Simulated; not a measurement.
## Density-of-states calculation, with input and output: TlGaSb2 (part 1 of 2)

TlGaSb2 (P1, 24 atoms in the cell), computed with DFT PBE, scalar-relativistic, plane waves, PAW, no spin polarisation.

The structure was built on a prototype by a generator; it need not be a known phase. It belongs to a series of runs on one base structure; here: elements placed on the zinc blende lattice at random, relaxed. Figures and captions count atoms from 1; the log counts them from 0 in places.

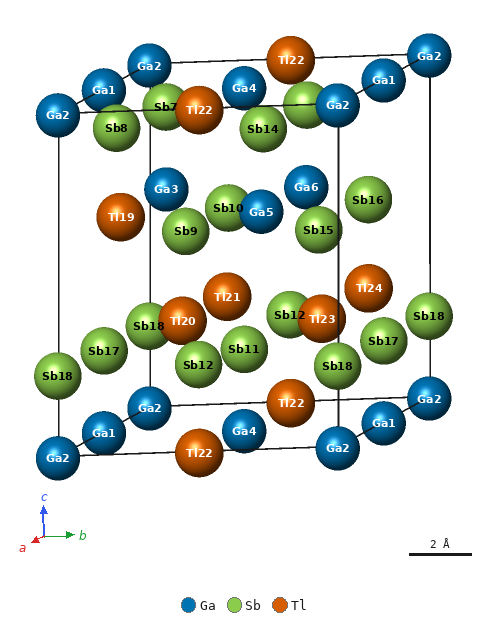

Fig. 1: The structure (spheres-only view of the cell of the calculation, seen slightly off an axis; atoms are numbered from 1 in the order of the input). An atom can appear more than once, as a periodic image.

### The input
```yaml
crystal:
  lattice:
    - [-6.512714, -6.508987, -0.000302]
    - [0.003396, 6.505815, 6.514082]
    - [-6.500522, 6.496109, -6.508073]
  atoms:
    - { symbol: Ga, position: [0.4969548428, 0.996938948, 0.9941565073] }
    - { symbol: Ga, position: [0.0009637957, 0.9974762766, 0.9945677143] }
    - { symbol: Ga, position: [0.332826813, 0.1664995755, 0.676505876] }
    - { symbol: Ga, position: [0.4994675303, 0.4991605195, 0.986239329] }
    - { symbol: Ga, position: [0.8312922326, 0.6687509137, 0.6695558432] }
    - { symbol: Ga, position: [0.3372561122, 0.6679532052, 0.6691632878] }
    - { symbol: Sb, position: [0.3328160959, 0.1654877271, 0.9170487812] }
    - { symbol: Sb, position: [0.8251436187, 0.1495635221, 0.9273077372] }
    - { symbol: Sb, position: [0.655386149, 0.3411286472, 0.5960017717] }
    - { symbol: Sb, position: [0.1844002339, 0.3403539508, 0.5958582937] }
    - { symbol: Sb, position: [0.5006301733, 0.5001943104, 0.2249613256] }
    - { symbol: Sb, position: [0.9999499989, 0.4995904447, 0.2534017888] }
    - { symbol: Sb, position: [0.3482917504, 0.6735508422, 0.910302214] }
    - { symbol: Sb, position: [0.8251476528, 0.6742268935, 0.9107251648] }
    - { symbol: Sb, position: [0.6591891874, 0.8181681236, 0.5871228285] }
    - { symbol: Sb, position: [0.1675675705, 0.8347887006, 0.603675557] }
    - { symbol: Sb, position: [0.4956691537, 0.9972564949, 0.2343956185] }
    - { symbol: Sb, position: [0.0022286059, 0.9974568075, 0.2347140131] }
    - { symbol: Tl, position: [0.8322666506, 0.1665896495, 0.6684435924] }
    - { symbol: Tl, position: [0.6590005067, 0.330953622, 0.3361562505] }
    - { symbol: Tl, position: [0.1736828535, 0.3316192287, 0.3359104752] }
    - { symbol: Tl, position: [0.0006583068, 0.5026264709, 0.9954168758] }
    - { symbol: Tl, position: [0.6660392641, 0.8308166328, 0.3287204276] }
    - { symbol: Tl, position: [0.1685160877, 0.835483566, 0.3448267065] }
basis:
  ecutwfc: 420
kpoints:
  mp_grid: { grid: [4, 4, 3] }
hamiltonian:
  xc: pbe
scf:
  occupations: { method: gaussian, width: 0.1 }
  n_extra_bands: 12
output:
  forces: true
  stress: true
  eigenvalues: true
  populations: true
  dos:
    method: { smearing: { sigma: 0.1, scheme: gaussian } }
    projected: true
    de: 0.02
  write_density: true
  write_potential: true
  elf: true
  volumetric_format: npy
```

Run on 4 threads of Arm Neoverse V1, 24 GiB of memory available, shared host.

Run as:
```bash
dft run input.yaml --threads 4 --pin off --max-ram 9216MiB --backend cpu --events-out ev --progress --plain --runs-dir out
```

### The program's output
```
scf.n_extra_bands = 12 over 168 filled bands (N_el = 336.0): the run solves 180 bands
Engine: dft, aarch64-unknown-linux-gnu
Pseudopotentials: kind: paw
Pseudopotential: Ga, paw, valence charge 13, recommended cutoff 420 eV (normal), Ga.paw
Pseudopotential: Sb, paw, valence charge 15, recommended cutoff 420 eV (normal), Sb.paw
Pseudopotential: Tl, paw, valence charge 13, recommended cutoff 420 eV (normal), Tl.paw
Functional definition: PBE
  parameter kappa = 0.804
  parameter beta = 0.06672455060314922
  exchange = pbe_x(kappa = kappa, mu = beta*pi^2/3)
  correlation = pbe_c(beta = beta)
Crystal: 24 atoms, lattice volume = 826.810 Å³
Basis set: ecut = 420 eV, 16255 PW (Γ), exchange–correlation on 128×128×160 points (8 copies of the dense FFT grid, shifted against one another)
Bands: 180, of which v1, the nominal top of the filled ones, is band 168 counted from 1 (167 counted from 0)
Symmetry: 1 space group operations
Space group: P1 (ITA 1), of the structure as read, at distance tolerance 9.4e-5 Å
k-points: 26 of 48 (time reversal used)
Non-local potential: Ga, projectors of the file, l = 0: 2, l = 1: 2, l = 2: 3, l = 3: 1
Non-local potential: Sb, projectors of the file, l = 0: 2, l = 1: 2, l = 2: 2, l = 3: 2
Non-local potential: Tl, projectors of the file, l = 0: 2, l = 1: 2, l = 2: 2, l = 3: 1
PAW form: soft (Blöchl's): semilocal exchange-correlation on the pseudo side does not see the compensation charge
PAW one-centre angular grid: Ga, 590 points (default); XC on 64 Gauss nodes
PAW one-centre angular grid: Sb, 590 points (default); XC on 64 Gauss nodes
PAW one-centre angular grid: Tl, 590 points (default); XC on 64 Gauss nodes
Initial density: superposition of atomic densities (neutral atoms: chi_scale 0, normalization atom), corrected by the library's trained network
Initial wavefunctions: pseudopotential atomic-orbital guess
Functional: x = pbe(κ = 0.804, μ = 0.2195149727645171), c = pbe(β = 0.06672455060314922)
SCF iter   1: F=—  HF=-169176.615452 eV  |F-HF|=—  |Δ(HF+E_count)|=         —  Δρ=1.36e-3  dr2=4.20e-2  ethr=1.77e-3  ⟨swp⟩=6.0  Hψ=18671  notcnv=0
preconditioner: auto → LDOS  [metal: Δε(μ)=0.021 eV  Ē_g=10.808 eV  σ=0.100 eV  W_gap=0.12  n_scr=170 (ndim 8)  ℏωp=19.0 eV  f_vac=0.118  D(μ)=3.74/eV (n_scr^D=8)  β→1.0]
SCF iter   2: F=—  HF=-169176.600529 eV  |F-HF|=—  |Δ(HF+E_count)|=   1.49e-2  Δρ=8.43e-4  dr2=1.47e-2  ethr=1.25e-5  ⟨swp⟩=2.0  Hψ=9218  notcnv=0
SCF iter   3: F=—  HF=-169176.597192 eV  |F-HF|=—  |Δ(HF+E_count)|=   3.34e-3  Δρ=3.43e-4  dr2=2.52e-3  ethr=4.38e-6  ⟨swp⟩=2.0  Hψ=8032  notcnv=0
SCF iter   4: F=—  HF=-169176.596412 eV  |F-HF|=—  |Δ(HF+E_count)|=   7.80e-4  Δρ=7.33e-5  dr2=6.33e-5  ethr=7.50e-7  ⟨swp⟩=2.0  Hψ=7977  notcnv=0
SCF iter   5: F=—  HF=-169176.596608 eV  |F-HF|=—  |Δ(HF+E_count)|=   1.96e-4  Δρ=2.09e-5  dr2=8.38e-6  ethr=1.88e-8  ⟨swp⟩=2.0  Hψ=8944  notcnv=0
SCF iter   6: F=—  HF=-169176.596609 eV  |F-HF|=—  |Δ(HF+E_count)|=   9.34e-7  Δρ=6.51e-6  dr2=7.13e-7  ethr=2.49e-9  ⟨swp⟩=2.0  Hψ=8812  notcnv=0
SCF iter   7: F=—  HF=-169176.596610 eV  |F-HF|=—  |Δ(HF+E_count)|=   2.52e-7  Δρ=2.59e-6  dr2=1.16e-7  ethr=2.98e-11  ⟨swp⟩=14.4  Hψ=40979  notcnv=0
SCF iter   8: F=-169176.596610 eV  HF=-169176.596610 eV  |F-HF|=5.79e-9  |Δ(HF+E_count)|=   3.19e-8  Δρ=7.49e-7  dr2=5.44e-9  ethr=2.98e-11  ⟨swp⟩=8.0  Hψ=30725  notcnv=0
SCF 1 converged in 8 iterations: F = -169176.596610 eV  dr2 = 5.44e-9
  greatest PAW one-centre occupation: 0.996 electrons in one spin orbital (limit 2), on the Sb atom at site 10 (counted from 0), in its partial waves of l = 2
```

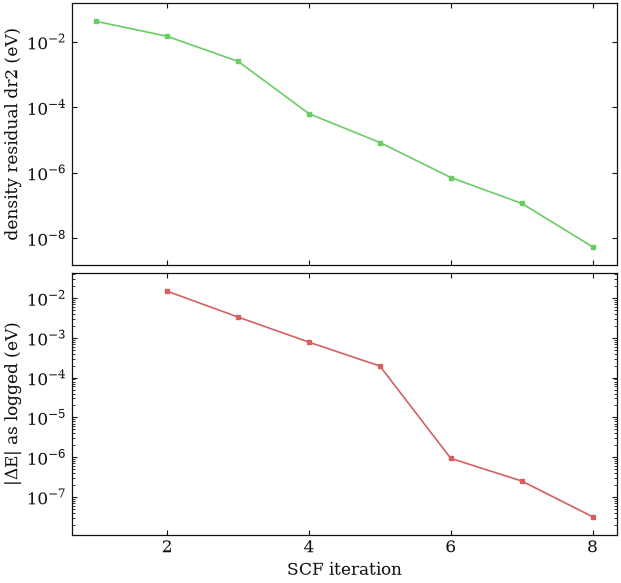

Fig. 2: Convergence of the self-consistent field: density residual dr2 and size of the energy change against the SCF iteration. The residual falls at every step.

```
SCF converged after 8 iterations
Free energy (F): -169176.596610 eV
Harris-Foulkes:  -169176.596610 eV  (|F-HF|=5.79e-9)
Internal energy: -169176.576957 eV  (E = F + TS)
E sigma→0 (E₀):  -169176.586783 eV
Entropy (-TS):   -0.019653 eV (-0.819 meV/atom)
Fermi energy:    6.747300 eV
--- Per-component energies (eV) ---
  E_band       = -3207.585994
  E_kinetic    = 5179.409080
  E_local      = -42918.334698  (includes V_loc(G=0)·N_el)
  E_nonlocal   = 8797.841218
  E_hartree    = 19071.391364
  E_xc         = -3442.621473
  E_vxc        = -2333.984560  (∫ρ·V_xc dr)
  E_paw        = -127845.117514  (= ΣΔE_a)
  E_vpaw       = -10075.302807  (= ΣTr[D̂ρ^β])
  E_aug_tail   = -0.000531  (compensation charges beyond the density's cutoff)
  E_ewald      = -28019.144403
  E_smearing   = -0.019653  (= −TS)
  E_closure    = -0.000000  (closes the sum)
  Σ components = -169176.596610   (vs F -169176.596610, Δ=0.00e0)
--- Forces (eV/Å), atoms counted from 1 ---
  atom   1  Ga    -0.00422255     0.01876445    -0.00127065
  atom   2  Ga    -0.01474205     0.01186551    -0.00795657
  atom   3  Ga    -0.02319904     0.01800806    -0.02020118
  atom   4  Ga    -0.00986005     0.01805565    -0.01381374
  atom   5  Ga    -0.02388451     0.02066926    -0.02406583
  atom   6  Ga    -0.02573072     0.02404372    -0.02176522
  atom   7  Sb    -0.00193180    -0.01483252    -0.01550063
  atom   8  Sb     0.01776915    -0.00320184     0.02846808
  atom   9  Sb     0.01857558    -0.01821994     0.01739398
  atom  10  Sb     0.02677015    -0.01056220     0.01838482
  atom  11  Sb    -0.03248183     0.01636055    -0.04837015
  atom  12  Sb    -0.02308878     0.00083111    -0.00619916
  atom  13  Sb     0.01693148     0.00945700     0.00499345
  atom  14  Sb     0.00559824    -0.02448919     0.01480620
  atom  15  Sb     0.01561931    -0.00597866     0.03355249
  atom  16  Sb     0.01885349    -0.01897977     0.01873032
  atom  17  Sb    -0.02434331     0.01864424    -0.03317628
  atom  18  Sb    -0.04469868     0.00102654    -0.02774936
  atom  19  Tl    -0.02332152    -0.00086423    -0.04271358
  atom  20  Tl     0.03788702    -0.01384788     0.04333995
  atom  21  Tl     0.03419641    -0.01791557     0.03568345
  atom  22  Tl    -0.02164156     0.00065037    -0.01681172
  atom  23  Tl     0.04246420    -0.01949684     0.03379301
  atom  24  Tl     0.03847673    -0.00998360     0.03043406
  max |Σ_I F_I| component: 1.43e-5 eV/Å
--- Stress (GPa, compression-positive) ---
       -0.098120      -0.053927       0.027337
       -0.053927      -0.085629      -0.047895
        0.027337      -0.047895      -0.102078
  P = ⅓ Tr σ = -0.0953 GPa (-0.953 kbar)
--- Band table (eV; the first three rows and the last of 26) ---
  k-point 0: bands = ["-22.1057", "-22.0972", "-22.0961", "-22.0877", "-22.0871", "-22.0743", "-22.0736", "-22.0670", "-22.0592", "-22.0588", "-22.0417", "-22.0377", "-22.0348", "-22.0314", "-22.0292", "-22.0239", "-22.0230", "-22.0218", "-22.0215", "-22.0190", "-22.0173", "-22.0170", "-22.0160", "-22.0153", "-22.0144", "-22.0116", "-22.0103", "-22.0090", "-22.0041", "-22.0026", "-21.9999", "-21.9990", "-21.9985", "-21.9973", "-21.9949", "-21.9530", "-21.9489", "-21.9462", "-21.9386", "-21.9344",
      "-21.8927", "-21.8910", "-21.8894", "-21.8870", "-21.8865", "-21.8829", "-21.8795", "-21.8759", "-21.8753", "-21.8721", "-21.8653", "-21.8639", "-21.8611", "-21.8524", "-21.8487", "-21.8479", "-21.8447", "-21.8438", "-21.8324", "-21.8318", "-8.2545", "-8.2528", "-8.2511", "-8.2497", "-8.2443", "-8.2418", "-8.2403", "-8.2379", "-8.2373", "-8.2346", "-8.2295", "-8.2275", "-8.2242", "-8.2240", "-8.2207", "-8.2156", "-8.2150", "-8.2104", "-8.2096", "-8.2078",
      "-8.2068", "-8.2046", "-8.2034", "-8.2023", "-8.2000", "-8.1997", "-8.1959", "-8.1955", "-8.1875", "-8.1794", "-5.0099", "-4.9510", "-4.9475", "-4.8917", "-4.8587", "-4.8493", "-4.8359", "-4.8056", "-4.7651", "-4.7451", "-4.7233", "-4.7201", "-4.7186", "-4.6891", "-4.6882", "-4.6838", "-4.6827", "-4.6765", "-4.6493", "-4.6473", "-4.6351", "-4.6326", "-4.6235", "-4.6179", "-4.6166", "-4.5976", "-4.5962", "-4.5840", "-4.5789", "-4.5754",
      "-4.0615", "-3.0972", "-3.0808", "-2.6607", "-2.5759", "-2.5493", "-2.4227", "-2.3697", "-2.3565", "-1.8655", "-1.8522", "-1.8171", "0.1597", "0.1685", "0.1882", "0.6364", "0.7399", "0.8286", "0.8409", "0.9246", "0.9339", "1.5542", "1.8630", "4.3680", "4.3851", "4.3915", "4.3959", "4.4557", "4.4570", "4.5109", "4.5375", "4.6175", "4.6546", "4.6753", "4.7198", "5.1622", "5.2121", "5.2476", "5.3814", "5.5694",
      "5.5843", "5.6631", "5.8444", "5.8584", "6.0809", "6.1095", "6.5228", "6.7310", "6.8676", "6.8771", "7.1436", "7.3366", "7.5082", "7.8235", "7.8920", "7.9326", "7.9598", "8.0686", "8.1257", "8.1452"]
  k-point 1: bands = ["-22.1057", "-22.0972", "-22.0961", "-22.0877", "-22.0871", "-22.0743", "-22.0736", "-22.0670", "-22.0592", "-22.0588", "-22.0417", "-22.0377", "-22.0348", "-22.0314", "-22.0292", "-22.0239", "-22.0230", "-22.0217", "-22.0215", "-22.0190", "-22.0173", "-22.0170", "-22.0160", "-22.0153", "-22.0144", "-22.0116", "-22.0103", "-22.0090", "-22.0041", "-22.0026", "-21.9999", "-21.9990", "-21.9985", "-21.9973", "-21.9949", "-21.9530", "-21.9489", "-21.9462", "-21.9386", "-21.9344",
      "-21.8927", "-21.8910", "-21.8894", "-21.8870", "-21.8865", "-21.8829", "-21.8795", "-21.8759", "-21.8753", "-21.8721", "-21.8653", "-21.8638", "-21.8611", "-21.8524", "-21.8487", "-21.8479", "-21.8447", "-21.8438", "-21.8324", "-21.8318", "-8.2545", "-8.2528", "-8.2511", "-8.2497", "-8.2443", "-8.2418", "-8.2403", "-8.2379", "-8.2373", "-8.2346", "-8.2295", "-8.2275", "-8.2242", "-8.2240", "-8.2207", "-8.2156", "-8.2150", "-8.2104", "-8.2096", "-8.2078",
      "-8.2068", "-8.2045", "-8.2034", "-8.2023", "-8.2000", "-8.1997", "-8.1959", "-8.1955", "-8.1875", "-8.1794", "-5.0096", "-4.9524", "-4.9474", "-4.8901", "-4.8574", "-4.8505", "-4.8378", "-4.8046", "-4.7647", "-4.7453", "-4.7289", "-4.7202", "-4.7188", "-4.6892", "-4.6889", "-4.6838", "-4.6827", "-4.6765", "-4.6464", "-4.6461", "-4.6369", "-4.6366", "-4.6234", "-4.6167", "-4.6161", "-4.5976", "-4.5962", "-4.5840", "-4.5789", "-4.5754",
      "-3.9344", "-3.5766", "-2.6826", "-2.6594", "-2.6078", "-2.5937", "-2.2941", "-2.2654", "-2.2524", "-1.9839", "-1.9644", "-1.9197", "0.3375", "0.3505", "0.3777", "0.5790", "0.6597", "0.7369", "0.7605", "0.8362", "0.8597", "0.8757", "2.9973", "4.0525", "4.0727", "4.0815", "4.2927", "4.3055", "4.3779", "4.5039", "4.5074", "4.5568", "4.5859", "4.9669", "4.9846", "5.0120", "5.3891", "5.4501", "5.5171", "5.6675",
      "5.7436", "5.7985", "5.8099", "5.9066", "6.2283", "6.2666", "6.5410", "6.7339", "6.7432", "6.8784", "6.9674", "6.9944", "7.0630", "7.4127", "7.6122", "7.8079", "7.9724", "8.2241", "8.3176", "8.3272"]
```

Cost: the PBE single point behind this (24 atoms in its input) took 5 min (wall time) on 4 threads of Arm Neoverse V1. The machine was shared, so the time is rough. The program was a development build.
